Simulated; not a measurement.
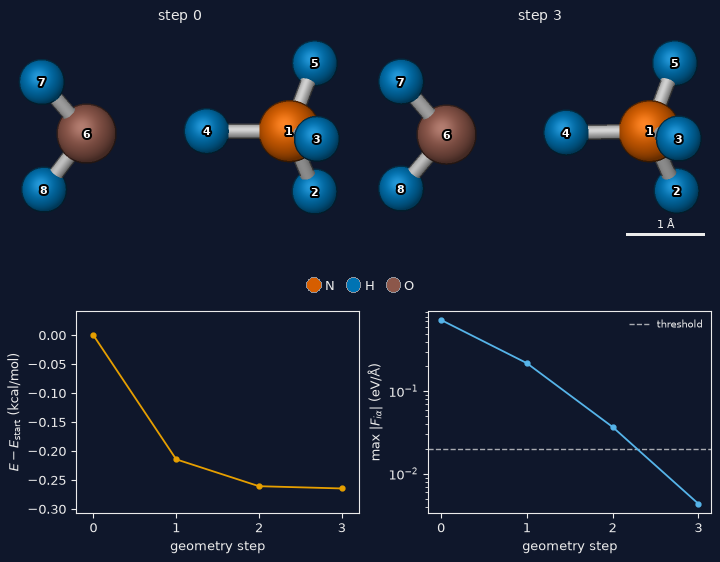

First and last geometry of a relaxation of NH$_{6}$O (charge +1), with the history of the run. A ball-and-stick model, seen at a tilt.

The run prepares the start of a later molecular dynamics calculation, from a guessed geometry.

Method: RKS r2SCAN/cc-pVDZ.

Input file:
```yaml
crystal:
  periodic: [false, false, false]
  atoms:
    - { symbol: "N", position_ang: [0.1506, 0.1775, -1.1133] }
    - { symbol: H, position_ang: [-0.3432, -0.5494, -1.6364] }
    - { symbol: H, position_ang: [1.1505, 0.1234, -1.317] }
    - { symbol: H, position_ang: [0.0017, 0.0279, -0.06] }
    - { symbol: H, position_ang: [-0.2054, 1.099, -1.381] }
    - { symbol: O, position_ang: [-0.2109, -0.221, 1.4665] }
    - { symbol: H, position_ang: [0.0449, 0.3592, 2.1877] }
    - { symbol: H, position_ang: [-0.5882, -1.0165, 1.8535] }
total_charge: 1
basis:
  gaussian: { orbitals: cc-pVDZ }
hamiltonian:
  xc: r2scan
relax:
  f_tol: 0.02
  max_steps: 40
scf:
  lower_state_search: "off"
output:
  orbitals: {}
```

Run as
```bash
dft run input.yaml --threads 1 --pin off --max-ram 2048MiB --backend cpu --events-out ev --progress --plain --runs-dir out
```

Question: Did the run converge, and what did it change?

Answer: It converged. H8 moves most after the best rigid fit: 0.041 Å. By element the largest moves are H 0.041 Å, O 0.017 Å, N 0.003 Å. Near-neighbour distances that change, for instance: O6–H7 0.960 → 0.970 Å, N1–H4 1.074 → 1.081 Å. Bond angles that change, for instance: H7–O6–H8 107.6° → 105.1°. The energy falls by 0.26 kcal/mol in 3 geometry steps. The largest force component goes from 0.73 to 0.0043 eV/Å. The run took 3.7 s on 1 thread of Intel(R) Xeon(R) Platinum 8488C (Sapphire Rapids) (shared host), peak memory 0.11 GiB.

```json
{"step": "0", "E − E(0), kcal/mol": "0.00", "largest force component, eV/Å": "0.7297"}
{"step": "1", "E − E(0), kcal/mol": "-0.21", "largest force component, eV/Å": "0.2187"}
{"step": "2", "E − E(0), kcal/mol": "-0.26", "largest force component, eV/Å": "0.0369"}
{"step": "3", "E − E(0), kcal/mol": "-0.26", "largest force component, eV/Å": "0.0043"}
```
